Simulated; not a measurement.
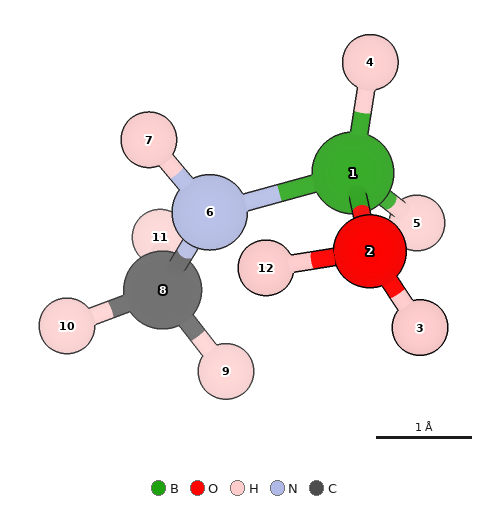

Fig. 1: The starting structure (ball-and-stick view, seen at a tilt; atoms are numbered from 1 in the order of the input). Bond lengths as drawn: B–H 1.20 to 1.21 Å, B–N 1.56 Å, B–O 1.65 Å, C–H 1.09 to 1.10 Å, C–N 1.47 Å, H–N 1.02 Å and H–O 0.97 to 1.16 Å.

**CH8BNO: molecular dynamics (part 1 of 5)**

CH8BNO, computed with RKS B3LYP-D4/6-31G*.

It belongs to a series of runs on one base structure; here: dynamics from the highest image of the converged band. Figures and captions count atoms from 1; the log counts them from 0 in places.

## Input file
```yaml
crystal:
  periodic: [false, false, false]
  atoms:
    - { symbol: B, position_ang: [0.384004, 0.370742, 0.196382] }
    - { symbol: O, position_ang: [-0.54359, -0.229407, 1.419572] }
    - { symbol: H, position_ang: [-1.394845, -0.540981, 1.070272] }
    - { symbol: H, position_ang: [1.500055, -0.045377, 0.337891] }
    - { symbol: H, position_ang: [-0.168643, 0.161935, -0.854047] }
    - { symbol: "N", position_ang: [0.165733, 1.824232, 0.731854] }
    - { symbol: H, position_ang: [0.989015, 2.221385, 1.177885] }
    - { symbol: C, position_ang: [-0.512764, 2.822463, -0.098873] }
    - { symbol: H, position_ang: [-1.43559, 2.389532, -0.496274] }
    - { symbol: H, position_ang: [-0.773983, 3.709937, 0.489062] }
    - { symbol: H, position_ang: [0.100663, 3.138938, -0.952874] }
    - { symbol: H, position_ang: [-0.558052, 0.924103, 1.535251] }
basis:
  gaussian: { orbitals: "6-31G*" }
hamiltonian:
  xc: b3lyp
  dispersion: d4
md:
  timestep: 0.5
  n_steps: 200
  ensemble: nve
  temperature: 300.0
  initial_velocities: maxwell_boltzmann
  seed: 8821
```

Hardware: 1 thread of Arm Neoverse V1, 24 GiB of memory available, shared host.

Run as:
```bash
dft run input.yaml --threads 1 --pin off --max-ram 2048MiB --backend cpu --events-out ev --progress --plain --runs-dir out
```

## What the program printed
```
Engine: dft, aarch64-unknown-linux-gnu
Functional definition: B3LYP
  parameter a0 = 0.2
  parameter ax = 0.72
  parameter ac = 0.81
  exchange = (1 - a0 - ax)*slater_x + ax*b88_x + a0*exact_x
  correlation = (1 - ac)*vwn_rpa_c + ac*lyp_c
900 factors; integrals over basis functions are off by at most 4.8e-4 eV
mean field evaluation 1: about -5374.0841 eV, gradient 5.8e1 eV
mean field evaluation 2: about -5369.0996 eV, gradient 7.7e1 eV
mean field evaluation 4: about -5380.7925 eV, gradient 2.3e0 eV
mean field evaluation 8: about -5380.8174 eV, gradient 2.0e-1 eV
mean field -5380.81747216 eV, -197.7413948527 hartree, gradient 4.5e-5 eV, S^2 0.000000; 0 other end points of the search recorded, 0 dependent functions left out
the calculation of the forces begins
reference -5380.81767481 eV, -197.7414022999 hartree; 17, 17 occupied and 59, 59 virtual orbitals, 900 factors
md step     0: t =     0.00 fs  T =   300.0 K  F+E_penalty+E_count = -5381.09319287 eV  E_kin = 0.387780 eV  conserved = -5380.70541287 eV  (24 SCF iters)
these checks for a lower state are left out or cut short: starts, cluster_reference, orbital_swaps, neighbouring_geometries, increment
900 factors; integrals over basis functions are off by at most 4.8e-4 eV
mean field evaluation 16: about -5380.7921 eV, gradient 8.7e-1 eV
mean field -5380.80860589 eV, -197.7410690235 hartree, gradient 7.2e-5 eV, S^2 0.000000; 0 other end points of the search recorded, 0 dependent functions left out
the calculation of the forces begins
reference -5380.80880832 eV, -197.7410764625 hartree; 17, 17 occupied and 59, 59 virtual orbitals, 900 factors
md step     1: t =     0.50 fs  T =   293.3 K  F+E_penalty+E_count = -5381.08448576 eV  E_kin = 0.379145 eV  conserved = -5380.70534066 eV  (26 SCF iters, 3 dispersion substeps)
[... from here on the SCF iterations and repeated set-up lines of each step are left out, up to the last step ...]
md step     2: t =     1.00 fs  T =   274.4 K  F+E_penalty+E_count = -5381.05975663 eV  E_kin = 0.354682 eV  conserved = -5380.70507491 eV  (26 SCF iters, 3 dispersion substeps)
md step     3: t =     1.50 fs  T =   246.5 K  F+E_penalty+E_count = -5381.02329430 eV  E_kin = 0.318621 eV  conserved = -5380.70467282 eV  (25 SCF iters, 3 dispersion substeps)
md step     4: t =     2.00 fs  T =   214.5 K  F+E_penalty+E_count = -5380.98149159 eV  E_kin = 0.277257 eV  conserved = -5380.70423424 eV  (25 SCF iters, 3 dispersion substeps)
md step     5: t =     2.50 fs  T =   183.7 K  F+E_penalty+E_count = -5380.94127728 eV  E_kin = 0.237403 eV  conserved = -5380.70387478 eV  (25 SCF iters, 3 dispersion substeps)
md step     6: t =     3.00 fs  T =   158.3 K  F+E_penalty+E_count = -5380.90832544 eV  E_kin = 0.204640 eV  conserved = -5380.70368549 eV  (24 SCF iters, 3 dispersion substeps)
md step     7: t =     3.50 fs  T =   140.8 K  F+E_penalty+E_count = -5380.88565286 eV  E_kin = 0.181955 eV  conserved = -5380.70369784 eV  (25 SCF iters, 3 dispersion substeps)
md step     8: t =     4.00 fs  T =   130.9 K  F+E_penalty+E_count = -5380.87313185 eV  E_kin = 0.169259 eV  conserved = -5380.70387239 eV  (25 SCF iters, 3 dispersion substeps)
md step     9: t =     4.50 fs  T =   126.8 K  F+E_penalty+E_count = -5380.86808246 eV  E_kin = 0.163963 eV  conserved = -5380.70411922 eV  (25 SCF iters, 3 dispersion substeps)
md step    10: t =     5.00 fs  T =   125.6 K  F+E_penalty+E_count = -5380.86663842 eV  E_kin = 0.162300 eV  conserved = -5380.70433886 eV  (25 SCF iters, 3 dispersion substeps)
md step    11: t =     5.50 fs  T =   124.4 K  F+E_penalty+E_count = -5380.86528455 eV  E_kin = 0.160826 eV  conserved = -5380.70445881 eV  (25 SCF iters, 3 dispersion substeps)
md step    12: t =     6.00 fs  T =   121.9 K  F+E_penalty+E_count = -5380.86199727 eV  E_kin = 0.157544 eV  conserved = -5380.70445330 eV  (25 SCF iters, 3 dispersion substeps)
md step    13: t =     6.50 fs  T =   117.9 K  F+E_penalty+E_count = -5380.85668150 eV  E_kin = 0.152340 eV  conserved = -5380.70434157 eV  (25 SCF iters, 3 dispersion substeps)
md step    14: t =     7.00 fs  T =   113.5 K  F+E_penalty+E_count = -5380.85090917 eV  E_kin = 0.146736 eV  conserved = -5380.70417297 eV  (25 SCF iters, 3 dispersion substeps)
md step    15: t =     7.50 fs  T =   110.8 K  F+E_penalty+E_count = -5380.84717589 eV  E_kin = 0.143169 eV  conserved = -5380.70400738 eV  (26 SCF iters, 3 dispersion substeps)
md step    16: t =     8.00 fs  T =   111.5 K  F+E_penalty+E_count = -5380.84797832 eV  E_kin = 0.144082 eV  conserved = -5380.70389664 eV  (25 SCF iters, 3 dispersion substeps)
md step    17: t =     8.50 fs  T =   116.9 K  F+E_penalty+E_count = -5380.85500703 eV  E_kin = 0.151137 eV  conserved = -5380.70387021 eV  (25 SCF iters, 3 dispersion substeps)
md step    18: t =     9.00 fs  T =   127.5 K  F+E_penalty+E_count = -5380.86867562 eV  E_kin = 0.164746 eV  conserved = -5380.70392994 eV  (26 SCF iters, 3 dispersion substeps)
md step    19: t =     9.50 fs  T =   142.4 K  F+E_penalty+E_count = -5380.88807378 eV  E_kin = 0.184019 eV  conserved = -5380.70405430 eV  (25 SCF iters, 3 dispersion substeps)
md step    20: t =    10.00 fs  T =   160.2 K  F+E_penalty+E_count = -5380.91127999 eV  E_kin = 0.207069 eV  conserved = -5380.70421111 eV  (26 SCF iters, 3 dispersion substeps)
md step    21: t =    10.50 fs  T =   179.1 K  F+E_penalty+E_count = -5380.93584755 eV  E_kin = 0.231476 eV  conserved = -5380.70437132 eV  (26 SCF iters, 3 dispersion substeps)
md step    22: t =    11.00 fs  T =   197.1 K  F+E_penalty+E_count = -5380.95925398 eV  E_kin = 0.254736 eV  conserved = -5380.70451796 eV  (25 SCF iters, 3 dispersion substeps)
md step    23: t =    11.50 fs  T =   212.4 K  F+E_penalty+E_count = -5380.97918010 eV  E_kin = 0.274535 eV  conserved = -5380.70464515 eV  (26 SCF iters, 3 dispersion substeps)
md step    24: t =    12.00 fs  T =   223.5 K  F+E_penalty+E_count = -5380.99362579 eV  E_kin = 0.288875 eV  conserved = -5380.70475059 eV  (26 SCF iters, 3 dispersion substeps)
md step    25: t =    12.50 fs  T =   229.1 K  F+E_penalty+E_count = -5381.00097850 eV  E_kin = 0.296154 eV  conserved = -5380.70482465 eV  (25 SCF iters, 3 dispersion substeps)
md step    26: t =    13.00 fs  T =   228.5 K  F+E_penalty+E_count = -5381.00018039 eV  E_kin = 0.295334 eV  conserved = -5380.70484625 eV  (25 SCF iters, 3 dispersion substeps)
md step    27: t =    13.50 fs  T =   221.5 K  F+E_penalty+E_count = -5380.99105064 eV  E_kin = 0.286262 eV  conserved = -5380.70478895 eV  (25 SCF iters, 3 dispersion substeps)
md step    28: t =    14.00 fs  T =   208.9 K  F+E_penalty+E_count = -5380.97467023 eV  E_kin = 0.270035 eV  conserved = -5380.70463558 eV  (25 SCF iters, 3 dispersion substeps)
md step    29: t =    14.50 fs  T =   192.8 K  F+E_penalty+E_count = -5380.95360558 eV  E_kin = 0.249209 eV  conserved = -5380.70439621 eV  (25 SCF iters, 3 dispersion substeps)
md step    30: t =    15.00 fs  T =   176.1 K  F+E_penalty+E_count = -5380.93171694 eV  E_kin = 0.227601 eV  conserved = -5380.70411635 eV  (25 SCF iters, 3 dispersion substeps)
md step    31: t =    15.50 fs  T =   162.1 K  F+E_penalty+E_count = -5380.91343189 eV  E_kin = 0.209563 eV  conserved = -5380.70386936 eV  (25 SCF iters, 3 dispersion substeps)
md step    32: t =    16.00 fs  T =   153.9 K  F+E_penalty+E_count = -5380.90262076 eV  E_kin = 0.198892 eV  conserved = -5380.70372878 eV  (25 SCF iters, 3 dispersion substeps)
md step    33: t =    16.50 fs  T =   153.0 K  F+E_penalty+E_count = -5380.90148391 eV  E_kin = 0.197749 eV  conserved = -5380.70373485 eV  (25 SCF iters, 3 dispersion substeps)
md step    34: t =    17.00 fs  T =   159.4 K  F+E_penalty+E_count = -5380.90994677 eV  E_kin = 0.206072 eV  conserved = -5380.70387441 eV  (25 SCF iters, 3 dispersion substeps)
md step    35: t =    17.50 fs  T =   171.6 K  F+E_penalty+E_count = -5380.92585341 eV  E_kin = 0.221764 eV  conserved = -5380.70408924 eV  (25 SCF iters, 3 dispersion substeps)
md step    36: t =    18.00 fs  T =   186.9 K  F+E_penalty+E_count = -5380.94583894 eV  E_kin = 0.241532 eV  conserved = -5380.70430685 eV  (25 SCF iters, 3 dispersion substeps)
md step    37: t =    18.50 fs  T =   202.7 K  F+E_penalty+E_count = -5380.96642473 eV  E_kin = 0.261950 eV  conserved = -5380.70447438 eV  (25 SCF iters, 3 dispersion substeps)
md step    38: t =    19.00 fs  T =   216.8 K  F+E_penalty+E_count = -5380.98484000 eV  E_kin = 0.280266 eV  conserved = -5380.70457412 eV  (26 SCF iters, 3 dispersion substeps)
md step    39: t =    19.50 fs  T =   228.0 K  F+E_penalty+E_count = -5380.99933149 eV  E_kin = 0.294715 eV  conserved = -5380.70461613 eV  (25 SCF iters, 3 dispersion substeps)
md step    40: t =    20.00 fs  T =   235.5 K  F+E_penalty+E_count = -5381.00905634 eV  E_kin = 0.304438 eV  conserved = -5380.70461867 eV  (26 SCF iters, 3 dispersion substeps)
md step    41: t =    20.50 fs  T =   239.2 K  F+E_penalty+E_count = -5381.01383595 eV  E_kin = 0.309244 eV  conserved = -5380.70459241 eV  (25 SCF iters, 3 dispersion substeps)
md step    42: t =    21.00 fs  T =   239.4 K  F+E_penalty+E_count = -5381.01400425 eV  E_kin = 0.309468 eV  conserved = -5380.70453634 eV  (25 SCF iters, 3 dispersion substeps)
md step    43: t =    21.50 fs  T =   236.7 K  F+E_penalty+E_count = -5381.01040832 eV  E_kin = 0.305962 eV  conserved = -5380.70444643 eV  (25 SCF iters, 3 dispersion substeps)
md step    44: t =    22.00 fs  T =   232.2 K  F+E_penalty+E_count = -5381.00445070 eV  E_kin = 0.300124 eV  conserved = -5380.70432628 eV  (25 SCF iters, 3 dispersion substeps)
md step    45: t =    22.50 fs  T =   227.3 K  F+E_penalty+E_count = -5380.99801704 eV  E_kin = 0.293824 eV  conserved = -5380.70419283 eV  (25 SCF iters, 3 dispersion substeps)
md step    46: t =    23.00 fs  T =   223.7 K  F+E_penalty+E_count = -5380.99319957 eV  E_kin = 0.289125 eV  conserved = -5380.70407474 eV  (25 SCF iters, 3 dispersion substeps)
md step    47: t =    23.50 fs  T =   222.7 K  F+E_penalty+E_count = -5380.99184450 eV  E_kin = 0.287840 eV  conserved = -5380.70400456 eV  (25 SCF iters, 3 dispersion substeps)
md step    48: t =    24.00 fs  T =   225.2 K  F+E_penalty+E_count = -5380.99504939 eV  E_kin = 0.291042 eV  conserved = -5380.70400729 eV  (25 SCF iters, 3 dispersion substeps)
md step    49: t =    24.50 fs  T =   231.1 K  F+E_penalty+E_count = -5381.00277896 eV  E_kin = 0.298688 eV  conserved = -5380.70409096 eV  (25 SCF iters, 3 dispersion substeps)
md step    50: t =    25.00 fs  T =   239.4 K  F+E_penalty+E_count = -5381.01374613 eV  E_kin = 0.309504 eV  conserved = -5380.70424214 eV  (25 SCF iters, 3 dispersion substeps)
md step    51: t =    25.50 fs  T =   248.5 K  F+E_penalty+E_count = -5381.02563829 eV  E_kin = 0.321213 eV  conserved = -5380.70442480 eV  (25 SCF iters, 3 dispersion substeps)
md step    52: t =    26.00 fs  T =   256.2 K  F+E_penalty+E_count = -5381.03568913 eV  E_kin = 0.331102 eV  conserved = -5380.70458732 eV  (24 SCF iters, 3 dispersion substeps)
md step    53: t =    26.50 fs  T =   260.6 K  F+E_penalty+E_count = -5381.04149403 eV  E_kin = 0.336821 eV  conserved = -5380.70467350 eV  (26 SCF iters, 3 dispersion substeps)
md step    54: t =    27.00 fs  T =   260.9 K  F+E_penalty+E_count = -5381.04188180 eV  E_kin = 0.337243 eV  conserved = -5380.70463896 eV  (25 SCF iters, 3 dispersion substeps)
md step    55: t =    27.50 fs  T =   257.7 K  F+E_penalty+E_count = -5381.03758078 eV  E_kin = 0.333111 eV  conserved = -5380.70447000 eV  (26 SCF iters, 3 dispersion substeps)
md step    56: t =    28.00 fs  T =   253.1 K  F+E_penalty+E_count = -5381.03139149 eV  E_kin = 0.327192 eV  conserved = -5380.70419911 eV  (25 SCF iters, 3 dispersion substeps)
md step    57: t =    28.50 fs  T =   250.5 K  F+E_penalty+E_count = -5381.02764525 eV  E_kin = 0.323739 eV  conserved = -5380.70390581 eV  (25 SCF iters, 3 dispersion substeps)
md step    58: t =    29.00 fs  T =   253.2 K  F+E_penalty+E_count = -5381.03094550 eV  E_kin = 0.327248 eV  conserved = -5380.70369780 eV  (25 SCF iters, 3 dispersion substeps)
md step    59: t =    29.50 fs  T =   263.7 K  F+E_penalty+E_count = -5381.04451127 eV  E_kin = 0.340842 eV  conserved = -5380.70366930 eV  (25 SCF iters, 3 dispersion substeps)
md step    60: t =    30.00 fs  T =   282.3 K  F+E_penalty+E_count = -5381.06874873 eV  E_kin = 0.364892 eV  conserved = -5380.70385716 eV  (25 SCF iters, 3 dispersion substeps)
md step    61: t =    30.50 fs  T =   306.7 K  F+E_penalty+E_count = -5381.10070976 eV  E_kin = 0.396492 eV  conserved = -5380.70421813 eV  (26 SCF iters, 3 dispersion substeps)
md step    62: t =    31.00 fs  T =   332.8 K  F+E_penalty+E_count = -5381.13476480 eV  E_kin = 0.430121 eV  conserved = -5380.70464403 eV  (26 SCF iters, 3 dispersion substeps)
md step    63: t =    31.50 fs  T =   355.3 K  F+E_penalty+E_count = -5381.16425944 eV  E_kin = 0.459252 eV  conserved = -5380.70500734 eV  (25 SCF iters, 3 dispersion substeps)
md step    64: t =    32.00 fs  T =   370.0 K  F+E_penalty+E_count = -5381.18347845 eV  E_kin = 0.478268 eV  conserved = -5380.70521023 eV  (26 SCF iters, 3 dispersion substeps)
md step    65: t =    32.50 fs  T =   374.4 K  F+E_penalty+E_count = -5381.18916966 eV  E_kin = 0.483955 eV  conserved = -5380.70521504 eV  (26 SCF iters, 3 dispersion substeps)
md step    66: t =    33.00 fs  T =   368.3 K  F+E_penalty+E_count = -5381.18115666 eV  E_kin = 0.476111 eV  conserved = -5380.70504609 eV  (25 SCF iters, 3 dispersion substeps)
md step    67: t =    33.50 fs  T =   353.7 K  F+E_penalty+E_count = -5381.16199667 eV  E_kin = 0.457228 eV  conserved = -5380.70476886 eV  (25 SCF iters, 3 dispersion substeps)
md step    68: t =    34.00 fs  T =   333.8 K  F+E_penalty+E_count = -5381.13598724 eV  E_kin = 0.431527 eV  conserved = -5380.70445993 eV  (25 SCF iters, 3 dispersion substeps)
md step    69: t =    34.50 fs  T =   312.4 K  F+E_penalty+E_count = -5381.10797690 eV  E_kin = 0.403795 eV  conserved = -5380.70418151 eV  (25 SCF iters, 3 dispersion substeps)
md step    70: t =    35.00 fs  T =   292.7 K  F+E_penalty+E_count = -5381.08237751 eV  E_kin = 0.378408 eV  conserved = -5380.70396937 eV  (25 SCF iters, 3 dispersion substeps)
md step    71: t =    35.50 fs  T =   277.5 K  F+E_penalty+E_count = -5381.06257784 eV  E_kin = 0.358744 eV  conserved = -5380.70383429 eV  (25 SCF iters, 3 dispersion substeps)
md step    72: t =    36.00 fs  T =   268.4 K  F+E_penalty+E_count = -5381.05073873 eV  E_kin = 0.346964 eV  conserved = -5380.70377437 eV  (25 SCF iters, 3 dispersion substeps)
md step    73: t =    36.50 fs  T =   266.1 K  F+E_penalty+E_count = -5381.04780646 eV  E_kin = 0.344022 eV  conserved = -5380.70378485 eV  (25 SCF iters, 3 dispersion substeps)
md step    74: t =    37.00 fs  T =   270.6 K  F+E_penalty+E_count = -5381.05359016 eV  E_kin = 0.349728 eV  conserved = -5380.70386218 eV  (25 SCF iters, 3 dispersion substeps)
md step    75: t =    37.50 fs  T =   280.7 K  F+E_penalty+E_count = -5381.06684199 eV  E_kin = 0.362843 eV  conserved = -5380.70399929 eV  (25 SCF iters, 3 dispersion substeps)
md step    76: t =    38.00 fs  T =   294.9 K  F+E_penalty+E_count = -5381.08539042 eV  E_kin = 0.381210 eV  conserved = -5380.70418053 eV  (25 SCF iters, 3 dispersion substeps)
md step    77: t =    38.50 fs  T =   311.0 K  F+E_penalty+E_count = -5381.10641086 eV  E_kin = 0.402033 eV  conserved = -5380.70437741 eV  (25 SCF iters, 3 dispersion substeps)
md step    78: t =    39.00 fs  T =   326.7 K  F+E_penalty+E_count = -5381.12688513 eV  E_kin = 0.422334 eV  conserved = -5380.70455091 eV  (25 SCF iters, 3 dispersion substeps)
md step    79: t =    39.50 fs  T =   340.0 K  F+E_penalty+E_count = -5381.14420858 eV  E_kin = 0.439548 eV  conserved = -5380.70466009 eV  (24 SCF iters, 3 dispersion substeps)
md step    80: t =    40.00 fs  T =   349.8 K  F+E_penalty+E_count = -5381.15680894 eV  E_kin = 0.452133 eV  conserved = -5380.70467594 eV  (26 SCF iters, 3 dispersion substeps)
md step    81: t =    40.50 fs  T =   355.9 K  F+E_penalty+E_count = -5381.16457516 eV  E_kin = 0.459982 eV  conserved = -5380.70459325 eV  (25 SCF iters, 3 dispersion substeps)
md step    82: t =    41.00 fs  T =   359.3 K  F+E_penalty+E_count = -5381.16890587 eV  E_kin = 0.464467 eV  conserved = -5380.70443881 eV  (25 SCF iters, 3 dispersion substeps)
md step    83: t =    41.50 fs  T =   362.1 K  F+E_penalty+E_count = -5381.17226640 eV  E_kin = 0.467997 eV  conserved = -5380.70426930 eV  (24 SCF iters, 3 dispersion substeps)
md step    84: t =    42.00 fs  T =   366.0 K  F+E_penalty+E_count = -5381.17730116 eV  E_kin = 0.473146 eV  conserved = -5380.70415518 eV  (24 SCF iters, 3 dispersion substeps)
md step    85: t =    42.50 fs  T =   372.6 K  F+E_penalty+E_count = -5381.18574631 eV  E_kin = 0.481591 eV  conserved = -5380.70415517 eV  (24 SCF iters, 3 dispersion substeps)
md step    86: t =    43.00 fs  T =   381.6 K  F+E_penalty+E_count = -5381.19754304 eV  E_kin = 0.493256 eV  conserved = -5380.70428746 eV  (24 SCF iters, 3 dispersion substeps)
md step    87: t =    43.50 fs  T =   391.5 K  F+E_penalty+E_count = -5381.21057371 eV  E_kin = 0.506058 eV  conserved = -5380.70451534 eV  (25 SCF iters, 3 dispersion substeps)
md step    88: t =    44.00 fs  T =   399.6 K  F+E_penalty+E_count = -5381.22123081 eV  E_kin = 0.516472 eV  conserved = -5380.70475861 eV  (25 SCF iters, 3 dispersion substeps)
md step    89: t =    44.50 fs  T =   402.8 K  F+E_penalty+E_count = -5381.22564790 eV  E_kin = 0.520721 eV  conserved = -5380.70492686 eV  (25 SCF iters, 3 dispersion substeps)
md step    90: t =    45.00 fs  T =   399.3 K  F+E_penalty+E_count = -5381.22109145 eV  E_kin = 0.516134 eV  conserved = -5380.70495726 eV  (25 SCF iters, 3 dispersion substeps)
md step    91: t =    45.50 fs  T =   388.4 K  F+E_penalty+E_count = -5381.20694603 eV  E_kin = 0.502109 eV  conserved = -5380.70483654 eV  (25 SCF iters, 3 dispersion substeps)
md step    92: t =    46.00 fs  T =   371.6 K  F+E_penalty+E_count = -5381.18495248 eV  E_kin = 0.480354 eV  conserved = -5380.70459878 eV  (25 SCF iters, 3 dispersion substeps)
md step    93: t =    46.50 fs  T =   351.5 K  F+E_penalty+E_count = -5381.15870867 eV  E_kin = 0.454402 eV  conserved = -5380.70430708 eV  (25 SCF iters, 3 dispersion substeps)
md step    94: t =    47.00 fs  T =   331.6 K  F+E_penalty+E_count = -5381.13270091 eV  E_kin = 0.428670 eV  conserved = -5380.70403071 eV  (25 SCF iters, 3 dispersion substeps)
md step    95: t =    47.50 fs  T =   315.2 K  F+E_penalty+E_count = -5381.11122232 eV  E_kin = 0.407397 eV  conserved = -5380.70382582 eV  (25 SCF iters, 3 dispersion substeps)
md step    96: t =    48.00 fs  T =   304.6 K  F+E_penalty+E_count = -5381.09748477 eV  E_kin = 0.393762 eV  conserved = -5380.70372322 eV  (25 SCF iters, 3 dispersion substeps)
md step    97: t =    48.50 fs  T =   301.3 K  F+E_penalty+E_count = -5381.09312073 eV  E_kin = 0.389396 eV  conserved = -5380.70372453 eV  (22 SCF iters, 3 dispersion substeps)
md step    98: t =    49.00 fs  T =   305.1 K  F+E_penalty+E_count = -5381.09814694 eV  E_kin = 0.394341 eV  conserved = -5380.70380548 eV  (25 SCF iters, 3 dispersion substeps)
md step    99: t =    49.50 fs  T =   315.2 K  F+E_penalty+E_count = -5381.11134118 eV  E_kin = 0.407416 eV  conserved = -5380.70392555 eV  (24 SCF iters, 3 dispersion substeps)
md step   100: t =    50.00 fs  T =   330.2 K  F+E_penalty+E_count = -5381.13086576 eV  E_kin = 0.426820 eV  conserved = -5380.70404542 eV  (25 SCF iters, 3 dispersion substeps)
md step   101: t =    50.50 fs  T =   348.7 K  F+E_penalty+E_count = -5381.15486870 eV  E_kin = 0.450723 eV  conserved = -5380.70414556 eV  (25 SCF iters, 3 dispersion substeps)
```

Run time: the B3LYP-D4/6-31G* dynamics run behind this (12 atoms in its input) needed 9.4 min (wall time) on one thread of Arm Neoverse V1. The machine was shared, so the time is rough. The program was a development build.
